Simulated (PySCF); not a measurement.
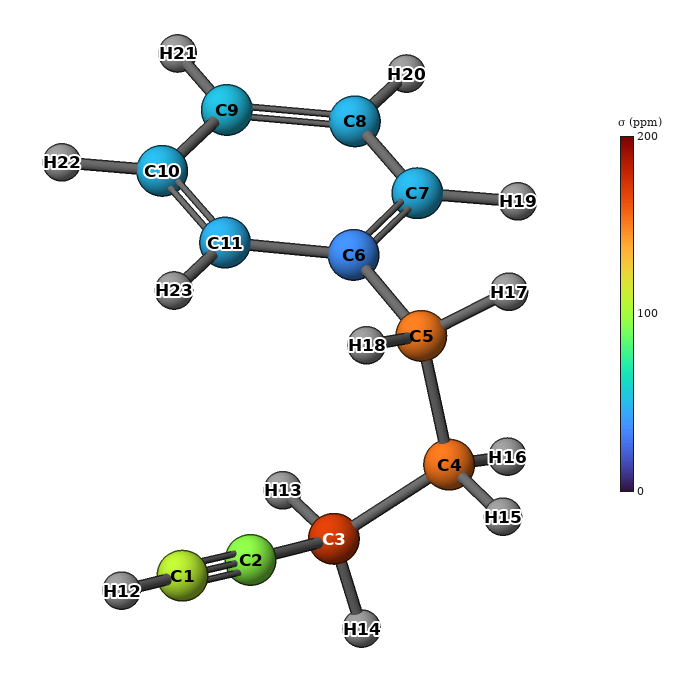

Atoms are coloured by their isotropic NMR shieldings (C only, the others grey). Computed geometry: PBE0-D3(BJ)/def2-SVP optimisation. No frequency run is at hand to confirm it as a minimum. Method: GIAO PBE0/pcSseg-1 NMR shielding, non-relativistic, IEF-PCM tetrahydrofuran (PySCF 2.14.0).

**Which C atom is the most shielded (lowest chemical shift)?**

C3 (168.1 ppm).

**Which C atom is the least shielded (highest chemical shift)?**

C6 (36.8 ppm).

**How wide is the range of C shifts?**

131.3 ppm.

List the isotropic NMR shieldings of the C atoms.

| atom | σ (ppm) |
| --- | --- |
| C1 | 108.2 |
| C2 | 94.8 |
| C3 | 168.1 |
| C4 | 152.2 |
| C5 | 150.0 |
| C6 | 36.8 |
| C7 | 49.8 |
| C8 | 49.8 |
| C9 | 52.6 |
| C10 | 50.7 |
| C11 | 47.9 |

The PBE0/pcSseg-1 NMR shielding run behind this (23 atoms in its input) took 2.2 min (wall time) on one thread (processor not recorded).
